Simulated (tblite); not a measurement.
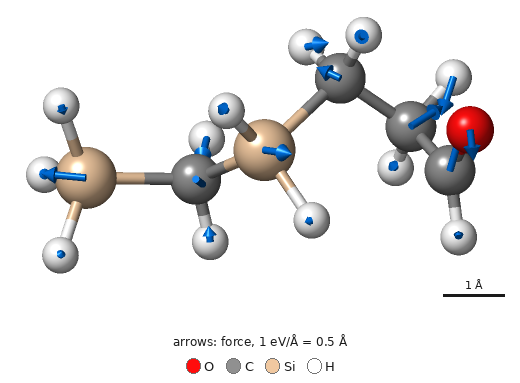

Starting geometry of C4H12OSi2 with the computed forces as blue arrows. A ball-and-stick model, seen from a free direction.

These are results of GFN2-xTB geometry optimisation, gas phase (tblite 0.8.0), not measurements. 

Is this structure relaxed? If not, where do the atoms go?

Answer. It isn't relaxed: the largest force vector, on a C atom, is 2.24 eV/Å. The final displacements have little in common with the starting forces (cosine between the two patterns 0.05). The O atom moves most after the best rigid fit: 2.60 Å. Largest moves by element: O 2.60 Å, H 1.77 Å, C 1.05 Å, Si 0.78 Å. Among the contacts that change: O–Si 3.480 → 2.698 Å, C–Si 1.840 → 1.900 Å, C–H 1.148 → 1.094 Å, H–Si 1.443 → 1.480 Å. Bond angles that change, for instance: C–Si–H 115.8° → 105.9°, C–C–H 104.0° → 112.3°, C–Si–H 106.2° → 113.0°. Among other motions, groups turn about C–C by about 80°, C–Si by about 60°, C–Si by about 55°. The energy falls by 14.8 kcal/mol in 221 geometry steps.

Cost: the GFN2-xTB geometry optimisation behind this (19 atoms in its input) needed 2.9 s of wall time on one thread of Arm Neoverse N1, with a peak memory of 0.18 GiB. The host was shared, so the time is rough.
